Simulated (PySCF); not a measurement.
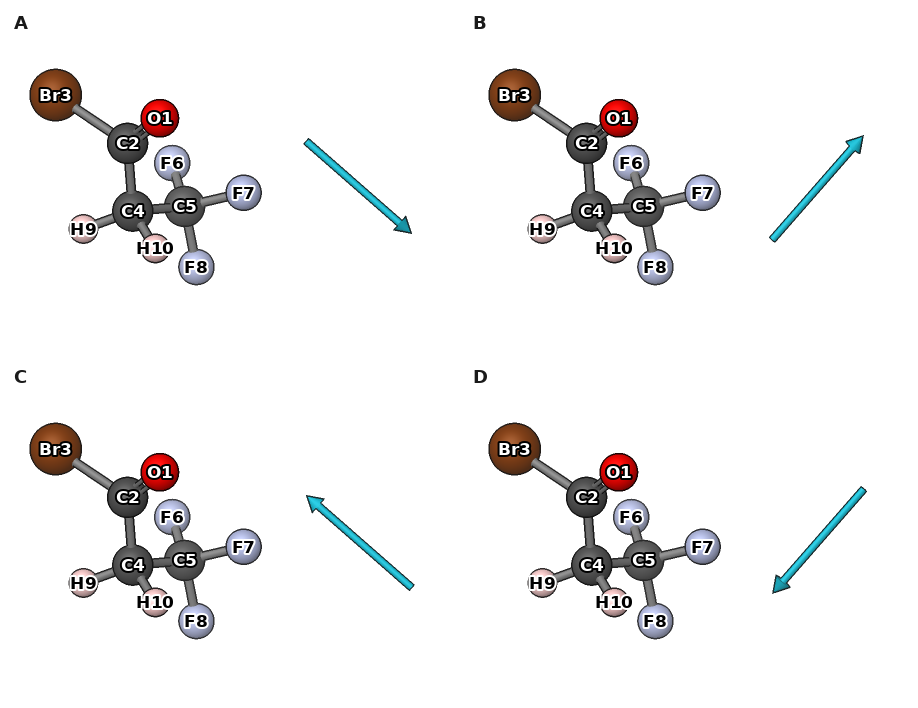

The same molecule four times, each with an arrow. Geometry: a distorted geometry made from a computed GFN2-xTB structure, not a minimum. Level of theory: B3LYP/def2-SVPD, gas phase (PySCF 2.14.0).

> Which arrow points along the dipole moment, from the negative to the positive end?

D. The dipole moment is 2.62 D; it points from the side of O1 to the side of H9 (the outermost atoms at the two ends).

Run time: the TDDFT B3LYP/def2-SVPD run behind this (10 atoms in its input) took 76 s of wall time on one thread (processor not recorded).
